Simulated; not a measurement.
# CH₅AlN: geometry relaxation

The run: geometry relaxation of CH₅AlN, multiplicity 2. Method and program: PBE0/def2-SVP, UKS.

Figures and captions count atoms from 1; the log counts them from 0 in places.

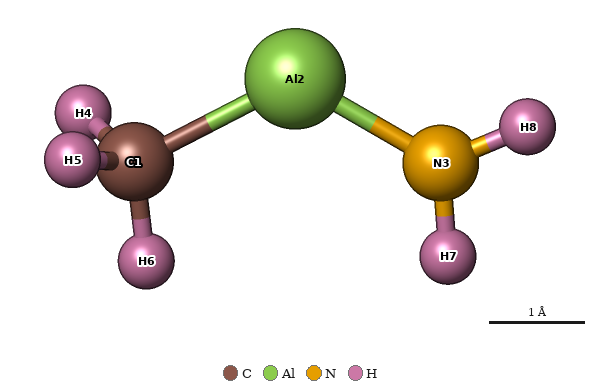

Figure 1. The input geometry (ball-and-stick view, seen at a tilt; atoms are numbered from 1 in the order of the input). Sticks mark near contacts. Bond lengths as drawn: Al–C 1.94 Å, Al–N 1.77 Å, C–H 1.09 Å and H–N 1.01 Å.

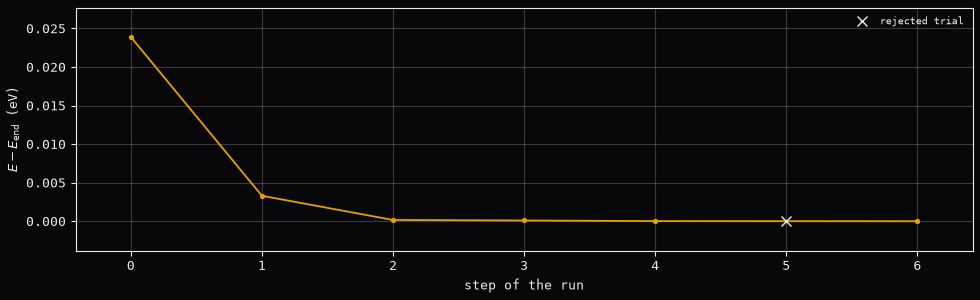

Figure 2. Progress of the relaxation, step by step (the first geometry is step 0 here and step 1 in the log).

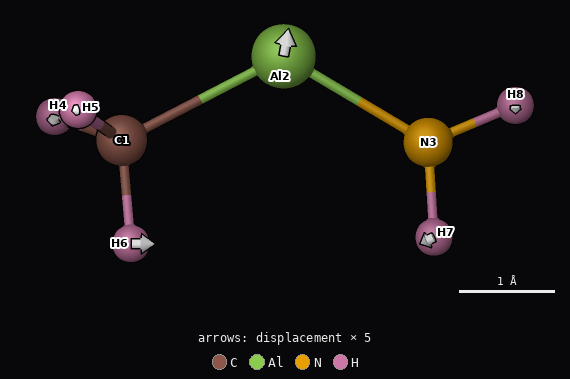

Figure 3. The starting structure with the displacements as white arrows, magnified 5 times (ball-and-stick view, seen at a tilt). The two geometries are laid on each other by the best rigid fit. Al2 moves most after the best rigid fit: 0.062 Å. By element the largest moves are Al 0.062 Å, H 0.055 Å, N 0.015 Å, C 0.004 Å. Among the contacts that change: C1–Al2 1.941 → 1.975 Å, Al2–N3 1.771 → 1.783 Å, N3–H7 1.007 → 1.016 Å, C1–H4 1.094 → 1.102 Å. Among the angles that change: C1–Al2–N3 121.8° → 118.3°. After 6 geometry steps the energy has fallen by 0.024 eV. Largest force component: 0.55 eV/Å at the start, 0.0036 eV/Å at the end. The line search rejected the trial step at point 5 (counted from 0) and went back. (Atoms are counted from 1 in the order of the input.)

These pictures come from the run below.

## Input
```yaml
crystal:
  periodic: [false, false, false]
  atoms:
    - {symbol: C, position_ang: [-1.256300, 1.059400, -0.079900]}
    - {symbol: Al, position_ang: [0.360100, -0.011800, -0.153900]}
    - {symbol: "N", position_ang: [0.497500, -1.553400, 0.706800]}
    - {symbol: H, position_ang: [-1.627800, 1.276900, -1.085300]}
    - {symbol: H, position_ang: [-1.064700, 2.023600, 0.399900]}
    - {symbol: H, position_ang: [-2.058000, 0.565600, 0.474700]}
    - {symbol: H, position_ang: [-0.239800, -1.950800, 1.265800]}
    - {symbol: H, position_ang: [1.301300, -2.159000, 0.719500]}
basis:
  gaussian:
    orbitals: def2-SVP
magnetization:
  spin_polarized: true
  initial_magnetization: 1
relax: {}
hamiltonian:
  xc: pbe0
```

Launched with:
```bash
dft run input.yaml --threads 1 --pin off --max-ram 3480MiB --events-out events.jsonl --progress --plain --runs-dir runs
```

## Log
```
The last accepted step is kept in runs//last_step.txt (removed where the run ends without a failure and the disk answers)
Functional definition: PBE0
  name "PBE0"
  parameter a = 0.25
  parameter kappa = 0.804
  parameter beta = 0.06672455060314922
  exchange = (1 - a)*pbe_x(kappa = kappa, mu = beta*pi^2/3) + a*exact_x
  correlation = pbe_c(beta = beta)
762 factors; integrals over basis functions are off by at most 3.6e-4 eV
mean field evaluation 1: about -9184.2641 eV, gradient 4.9e1 eV
mean field evaluation 2: about -9166.7488 eV, gradient 7.2e1 eV
mean field evaluation 4: about -9194.9752 eV, gradient 5.1e0 eV
mean field evaluation 8: about -9195.1150 eV, gradient 1.1e-1 eV
mean field evaluation 16: about -9195.1151 eV, gradient 6.4e-5 eV
mean field -9195.11510066 eV, -337.9142472763 hartree, gradient 1.5e-5 eV, S^2 0.752106; 0 other end points of the search recorded, 0 dependent functions left out
the calculation of the forces begins
reference -9195.11513002 eV, -337.9142483553 hartree; 16, 15 occupied and 55, 56 virtual orbitals, 762 factors
relax step   1: F+E_penalty+E_count = -9195.11510066 eV  Δ(F+E_penalty+E_count) = +0.000e0 eV  max|allowed force component| = 5.465e-1 eV/Å  Δτ_max = 0.0000 Å  (28 SCF iters, accepted)
these checks for a lower state are left out or cut short: starts, cluster_reference, orbital_swaps, neighbouring_geometries, increment
762 factors; integrals over basis functions are off by at most 3.7e-4 eV
mean field -9195.13569608 eV, -337.9150041440 hartree, gradient 3.6e-5 eV, S^2 0.752222; 0 other end points of the search recorded, 0 dependent functions left out
the calculation of the forces begins
reference -9195.13572522 eV, -337.9150052152 hartree; 16, 15 occupied and 55, 56 virtual orbitals, 762 factors
relax step   2: F+E_penalty+E_count = -9195.13569608 eV  Δ(F+E_penalty+E_count) = -2.060e-2 eV  max|allowed force component| = 1.953e-1 eV/Å  Δτ_max = 0.0433 Å  (28 SCF iters, accepted)
these checks for a lower state are left out or cut short: starts, cluster_reference, orbital_swaps, neighbouring_geometries, increment
762 factors; integrals over basis functions are off by at most 3.8e-4 eV
mean field -9195.13883502 eV, -337.9151194981 hartree, gradient 3.4e-5 eV, S^2 0.752311; 0 other end points of the search recorded, 0 dependent functions left out
the calculation of the forces begins
reference -9195.13886406 eV, -337.9151205651 hartree; 16, 15 occupied and 55, 56 virtual orbitals, 762 factors
relax step   3: F+E_penalty+E_count = -9195.13883502 eV  Δ(F+E_penalty+E_count) = -3.139e-3 eV  max|allowed force component| = 3.015e-2 eV/Å  Δτ_max = 0.0201 Å  (29 SCF iters, accepted)
these checks for a lower state are left out or cut short: starts, cluster_reference, orbital_swaps, neighbouring_geometries, increment
762 factors; integrals over basis functions are off by at most 3.8e-4 eV
mean field evaluation 32: about -9195.1389 eV, gradient 7.1e-4 eV
mean field -9195.13890076 eV, -337.9151219140 hartree, gradient 1.9e-5 eV, S^2 0.752320; 0 other end points of the search recorded, 0 dependent functions left out
the calculation of the forces begins
reference -9195.13892978 eV, -337.9151229805 hartree; 16, 15 occupied and 55, 56 virtual orbitals, 762 factors
relax step   4: F+E_penalty+E_count = -9195.13890076 eV  Δ(F+E_penalty+E_count) = -6.574e-5 eV  max|allowed force component| = 1.657e-2 eV/Å  Δτ_max = 0.0066 Å  (25 SCF iters, accepted)
these checks for a lower state are left out or cut short: starts, cluster_reference, orbital_swaps, neighbouring_geometries, increment
762 factors; integrals over basis functions are off by at most 3.7e-4 eV
mean field -9195.13898076 eV, -337.9151248540 hartree, gradient 1.8e-5 eV, S^2 0.752323; 0 other end points of the search recorded, 0 dependent functions left out
the calculation of the forces begins
reference -9195.13900978 eV, -337.9151259202 hartree; 16, 15 occupied and 55, 56 virtual orbitals, 762 factors
relax step   5: F+E_penalty+E_count = -9195.13898076 eV  Δ(F+E_penalty+E_count) = -8.000e-5 eV  max|allowed force component| = 1.214e-2 eV/Å  Δτ_max = 0.0062 Å  (26 SCF iters, accepted)
these checks for a lower state are left out or cut short: starts, cluster_reference, orbital_swaps, neighbouring_geometries, increment
762 factors; integrals over basis functions are off by at most 3.8e-4 eV
mean field -9195.13895227 eV, -337.9151238069 hartree, gradient 1.7e-5 eV, S^2 0.752323; 0 other end points of the search recorded, 0 dependent functions left out
the calculation of the forces begins
reference -9195.13898129 eV, -337.9151248733 hartree; 16, 15 occupied and 55, 56 virtual orbitals, 762 factors
relax step   6: F+E_penalty+E_count = -9195.13895227 eV  Δ(F+E_penalty+E_count) = +2.849e-5 eV  max|allowed force component| = 1.122e-2 eV/Å  Δτ_max = 0.0085 Å  (25 SCF iters, rejected (line search))
these checks for a lower state are left out or cut short: starts, cluster_reference, orbital_swaps, neighbouring_geometries, increment
762 factors; integrals over basis functions are off by at most 3.8e-4 eV
mean field -9195.13899809 eV, -337.9151254906 hartree, gradient 2.5e-5 eV, S^2 0.752324; 0 other end points of the search recorded, 0 dependent functions left out
the calculation of the forces begins
reference -9195.13902710 eV, -337.9151265569 hartree; 16, 15 occupied and 55, 56 virtual orbitals, 762 factors
relax step   7: F+E_penalty+E_count = -9195.13899809 eV  Δ(F+E_penalty+E_count) = -1.732e-5 eV  max|allowed force component| = 3.614e-3 eV/Å  Δτ_max = 0.0042 Å  (24 SCF iters, accepted)
762 factors; integrals over basis functions are off by at most 3.8e-4 eV
mean field evaluation 64: about -9195.1390 eV, gradient 6.9e-3 eV
mean field -9195.13899809 eV, -337.9151254906 hartree, gradient 2.5e-5 eV, S^2 0.752324; 1 other end points of the search recorded, 0 dependent functions left out
the calculation of the forces begins
reference -9195.13902710 eV, -337.9151265569 hartree; 16, 15 occupied and 55, 56 virtual orbitals, 762 factors
Total energy: -9195.13902710 eV, -337.9151265569 hartree
Atom 0 at    -1.252496     1.060854    -0.080154 Å, force     0.000860     0.000964     0.000574 eV/Å
Atom 1 at     0.415974     0.007587    -0.172502 Å, force    -0.000154     0.002035    -0.001721 eV/Å
Atom 2 at     0.485965    -1.543550     0.704077 Å, force     0.001567    -0.003614     0.001885 eV/Å
Atom 3 at    -1.650417     1.265761    -1.087341 Å, force     0.000065    -0.000674     0.000133 eV/Å
Atom 4 at    -1.074607     2.036529     0.401424 Å, force    -0.000412    -0.000204    -0.000485 eV/Å
Atom 5 at    -2.026453     0.526666     0.496586 Å, force    -0.000567     0.000411     0.000363 eV/Å
Atom 6 at    -0.272197    -1.937774     1.254492 Å, force    -0.001259    -0.000208    -0.000516 eV/Å
Atom 7 at     1.286531    -2.165573     0.731017 Å, force    -0.000102     0.001291    -0.000233 eV/Å
Dipole moment:    -0.049419    -0.174611     0.123389 e Å
```

## Trajectory as extended XYZ (Å, eV, eV/Å), 7 frames, from step=1 to step=7
```
8
Properties=species:S:1:pos:R:3:forces:R:3 step=1 energy=-9195.11510
C    -1.2563    1.0594   -0.0799   -0.1698   0.0428   0.0425
Al    0.3601   -0.0118   -0.1539    0.5465   0.0571  -0.2661
N     0.4975   -1.5534    0.7068   -0.0904   0.1681  -0.0614
H    -1.6278    1.2769   -1.0853   -0.0800   0.0533  -0.2844
H    -1.0647    2.0236    0.3999    0.0891   0.2662   0.1266
H    -2.0580    0.5656    0.4747   -0.2692  -0.1818   0.1899
H    -0.2398   -1.9508    1.2658   -0.3116  -0.2244   0.2695
H     1.3013   -2.1590    0.7195    0.2853  -0.1814  -0.0167
8
Properties=species:S:1:pos:R:3:forces:R:3 step=2 energy=-9195.13570
C    -1.2534    1.0528   -0.0775   -0.1348   0.0799   0.0052
Al    0.3963    0.0004   -0.1743    0.1953   0.0030  -0.0830
N     0.4912   -1.5420    0.7038   -0.0353  -0.0231   0.0263
H    -1.6364    1.2704   -1.0856   -0.0283   0.0228  -0.0690
H    -1.0650    2.0225    0.4075    0.0167   0.0734   0.0280
H    -2.0479    0.5396    0.4864   -0.0276  -0.0602   0.0405
H    -0.2630   -1.9306    1.2605   -0.0451  -0.0521   0.0507
H     1.2906   -2.1627    0.7268    0.0591  -0.0438   0.0012
8
Properties=species:S:1:pos:R:3:forces:R:3 step=3 energy=-9195.13883
C    -1.2535    1.0581   -0.0801   -0.0271   0.0301  -0.0103
Al    0.4129    0.0029   -0.1800    0.0094   0.0033  -0.0040
N     0.4894   -1.5443    0.7026   -0.0188  -0.0078   0.0175
H    -1.6494    1.2741   -1.0866    0.0083  -0.0114   0.0166
H    -1.0718    2.0310    0.4072    0.0013  -0.0191  -0.0025
H    -2.0336    0.5265    0.4917    0.0184   0.0011  -0.0065
H    -0.2704   -1.9301    1.2574    0.0189  -0.0050  -0.0062
H     1.2888   -2.1677    0.7354   -0.0104   0.0087  -0.0047
8
Properties=species:S:1:pos:R:3:forces:R:3 step=4 energy=-9195.13890
C    -1.2531    1.0589   -0.0807   -0.0030   0.0103  -0.0028
Al    0.4152    0.0053   -0.1787    0.0013  -0.0026   0.0025
N     0.4899   -1.5404    0.7076   -0.0166  -0.0047  -0.0048
H    -1.6500    1.2714   -1.0870    0.0033  -0.0037   0.0071
H    -1.0734    2.0316    0.4068   -0.0018  -0.0072  -0.0025
H    -2.0293    0.5236    0.4923    0.0068   0.0010  -0.0020
H    -0.2718   -1.9300    1.2568    0.0108  -0.0021   0.0002
H     1.2849   -2.1698    0.7305   -0.0008   0.0089   0.0024
8
Properties=species:S:1:pos:R:3:forces:R:3 step=5 energy=-9195.13898
C    -1.2524    1.0604   -0.0807    0.0023   0.0048   0.0014
Al    0.4160    0.0069   -0.1737   -0.0028   0.0108  -0.0093
N     0.4858   -1.5432    0.7038    0.0074  -0.0121   0.0061
H    -1.6503    1.2681   -1.0874    0.0024  -0.0020   0.0020
H    -1.0747    2.0347    0.4037   -0.0007  -0.0014  -0.0019
H    -2.0265    0.5248    0.4945   -0.0024  -0.0007   0.0010
H    -0.2713   -1.9349    1.2575   -0.0044  -0.0026   0.0004
H     1.2856   -2.1663    0.7301   -0.0019   0.0034   0.0003
8
Properties=species:S:1:pos:R:3:forces:R:3 step=6 energy=-9195.13895 accepted=F
C    -1.2523    1.0605   -0.0804   -0.0027  -0.0019  -0.0091
Al    0.4139    0.0041   -0.1786    0.0018   0.0112   0.0029
N     0.4858   -1.5432    0.7041    0.0020  -0.0027   0.0010
H    -1.6518    1.2691   -1.0862   -0.0003   0.0006   0.0021
H    -1.0721    2.0345    0.4039    0.0021  -0.0018  -0.0002
H    -2.0262    0.5258    0.4960   -0.0012   0.0003   0.0019
H    -0.2735   -1.9383    1.2521   -0.0034  -0.0008   0.0056
H     1.2885   -2.1621    0.7369    0.0018  -0.0049  -0.0043
8
Properties=species:S:1:pos:R:3:forces:R:3 step=7 energy=-9195.13900
C    -1.2525    1.0609   -0.0802    0.0009   0.0010   0.0006
Al    0.4160    0.0076   -0.1725   -0.0002   0.0020  -0.0017
N     0.4860   -1.5435    0.7041    0.0016  -0.0036   0.0019
H    -1.6504    1.2658   -1.0873    0.0001  -0.0007   0.0001
H    -1.0746    2.0365    0.4014   -0.0004  -0.0002  -0.0005
H    -2.0265    0.5267    0.4966   -0.0006   0.0004   0.0004
H    -0.2722   -1.9378    1.2545   -0.0013  -0.0002  -0.0005
H     1.2865   -2.1656    0.7310   -0.0001   0.0013  -0.0002
```

## Key numbers

- outcome: converged
- total energy: −337.915127 hartree
- basis functions: 71
- largest force: 0.004 eV/Å
- ⟨S²⟩: 0.752
- SCF solution under orbital rotations: stable
- dipole moment: 1.05 D
- hardware: 1 thread of Arm Neoverse V2, 128 GiB of memory available, shared host
- wall time: 26 s
- peak memory: 0.16 GiB
